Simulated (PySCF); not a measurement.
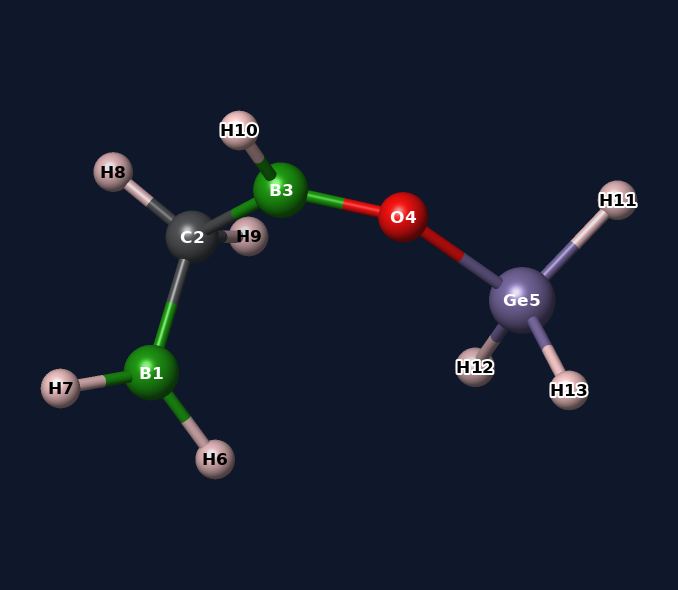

The geometry was computed by an optimisation with GFN2-xTB. No frequency run is at hand to confirm it as a minimum. Method: B3LYP/pcJ-1 (pcSseg-1 on Ge) indirect spin-spin coupling, non-relativistic, gas phase (PySCF 2.14.0). Isotopes: 11B, 13C, 1H, 17O.

Give the spin–spin coupling constants of these pairs, with the number of bonds between them: B1/C2, B1/H6, B1/H7, C2/B3, B3/O4, B1/H9, B1/H8, B3/H9, B3/H8, B1/O4, B3/H11, B3/H13.

| pair | bonds apart | J (Hz) |
| --- | --- | --- |
| B1, C2 | 1 | 41.4 |
| B1, H6 | 1 | 129.5 |
| B1, H7 | 1 | 131.7 |
| C2, B3 | 1 | 35.0 |
| B3, O4 | 1 | −10.6 |
| B1, H9 | 2 | −7.4 |
| B1, H8 | 2 | −7.0 |
| B3, H9 | 2 | −7.7 |
| B3, H8 | 2 | −8.7 |
| B1, O4 | 3 | −1.1 |
| B3, H11 | 3 | 1.8 |
| B3, H13 | 3 | 2.2 |

The geometry is semi-empirical. Around B, Ge such bond lengths and angles can be off by a tenth of an ångström or more and by several degrees, and values that hang on the shape move with them.

Run time: the PySCF run behind this (13 atoms in its input) took 82 s of wall time on one thread of Arm Neoverse N1, with a peak memory of 0.97 GiB. The host was shared, so the time is rough.
